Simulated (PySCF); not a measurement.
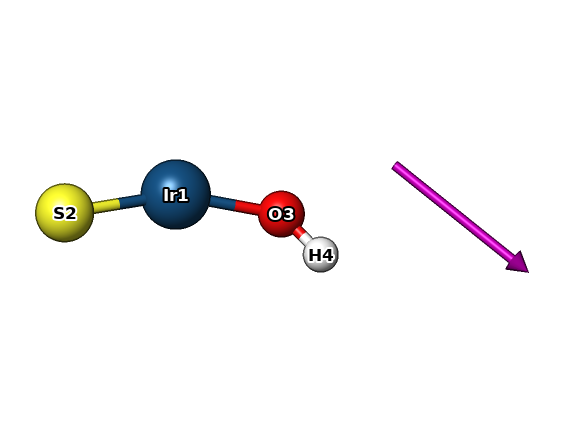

The arrow beside the molecule shows the direction of the dipole moment, from the negative to the positive end (its length means nothing). The species is neutral and a spin singlet. The computed structure is the end point of a PBE0/def2-SVP with core potentials optimisation. Properties computed with RKS-based PBE0, Ir def2-SVP with ECP60, S def2-SVP, O def2-SVP, H def2-SVP; scalar-relativistic core potentials; density fitting (PySCF 2.14.0).

Estimate the dipole moment.

Answer. 1.92 D; it points from the side of S2 to the side of H4 (the outermost atoms at the two ends).

The search tried a few shapes and spins; others may lie lower.

Cost: the PySCF run behind this (4 atoms in its input) took 56 s on 2 threads of Arm Neoverse N1. The host was shared, so the time is rough.
